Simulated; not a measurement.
# Cl on Al(110): the work function

The potential energy of an electron, averaged over planes parallel to the surface, for a clean slab of Al(110) and one with Cl on its upper face (PBE). Zero is each slab's Fermi level.

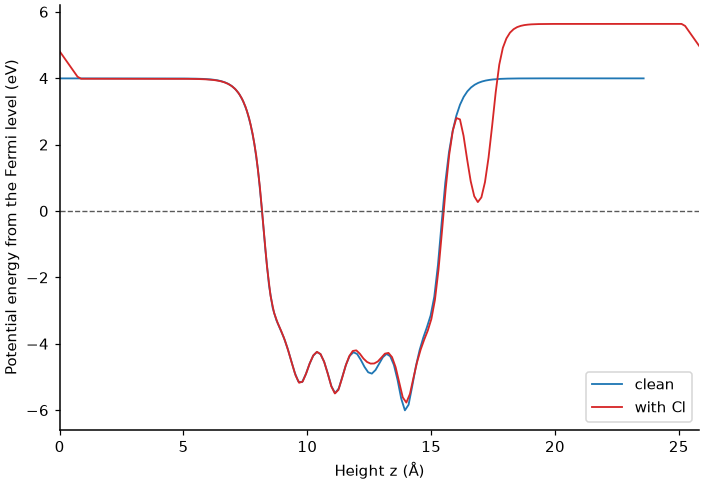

There is one Cl atom to 23.2 Å² of surface. Cl raises the work function of the covered face from 3.99 to 5.63 eV; the bare lower face of the same slab stays at 3.98 eV. A rise means that the layer carries a dipole with its negative end outwards, of 0.21 e Å for each adsorbate. The slopes at the cell's edges are the counter-step of the dipole correction.

Values given without a source come from calculations.

Wall times of the underlying runs (PBE, cutoff 420 eV), all on 4 threads of Intel Xeon Platinum 8488C (Sapphire Rapids), shared host:

| run | formula | atoms | k-mesh | wall time |
| --- | --- | --- | --- | --- |
| relaxation of atoms | Al | 5 | 8×10×1 | 5 s |
| relaxation of atoms and DOS | Al10Cl | 22 | 4×5×1 | 1.7 min |
